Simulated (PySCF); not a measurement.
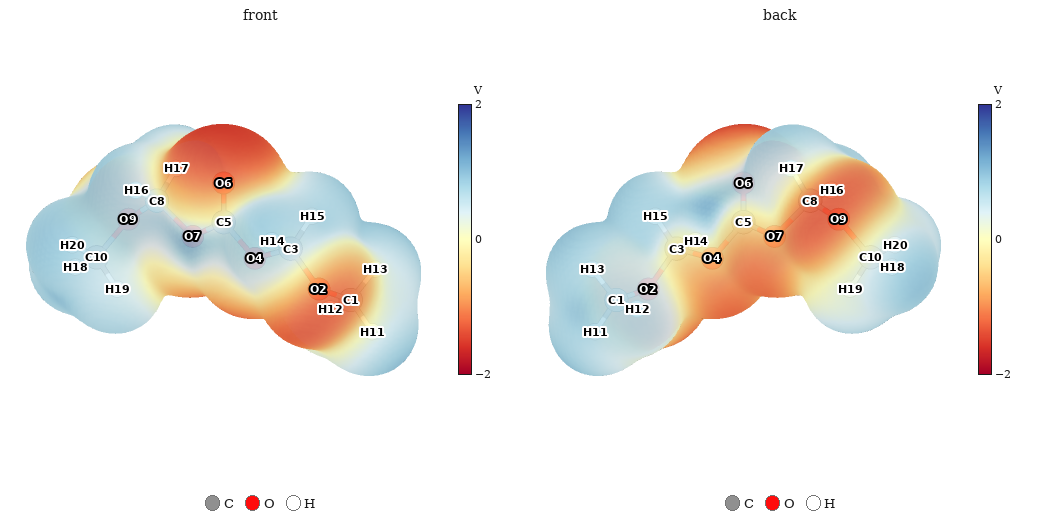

Figure. C5H10O5. The molecular electrostatic potential painted on the density surface at 0.002 e/bohr³, seen from the front and from behind; the colour scale runs from red (negative) to blue (positive).

Geometry: GFN2-xTB.

These are results of PySCF, PBE0/pcSseg-1, SCF density, gas phase, non-relativistic, not measurements.

```xyz
20

C    -3.7028    0.9851   -0.0718
O    -2.9293    1.3251    1.0680
C    -1.9876    0.3951    1.4023
O    -0.9482    0.3739    0.4071
C     0.0568   -0.4624    0.6421
O     0.1486   -1.1905    1.5897
O     0.9437   -0.3613   -0.3418
C     2.0878   -1.2285   -0.2410
O     2.8952   -1.0592   -1.3285
C     3.5587    0.1941   -1.3737
H    -4.4326    1.7823   -0.1885
H    -3.0772    0.9211   -0.9648
H    -4.2168    0.0302    0.0827
H    -1.5548    0.6896    2.3648
H    -2.4018   -0.6258    1.4810
H     2.5985   -1.0060    0.7127
H     1.7472   -2.2699   -0.2391
H     4.1952    0.1651   -2.2546
H     2.8425    1.0142   -1.4600
H     4.1719    0.3387   -0.4775
```

Q: Where is the surface potential most negative and most positive?

A: The most negative region (about −1.5 V) lies over O6, the most positive (about +1.0 V) over the π face of C5. O6 is a likely acceptor of a hydrogen bond.

Q: What dipole moment does the calculation give?

A: Its dipole moment is 0.82 D.

Cost: the PBE0/pcSseg-1 NMR shielding run behind this (20 atoms in its input) took 54 s of wall time on one thread of Arm Neoverse V1, with a peak memory of 0.96 GiB. The host was shared, so the time is rough.
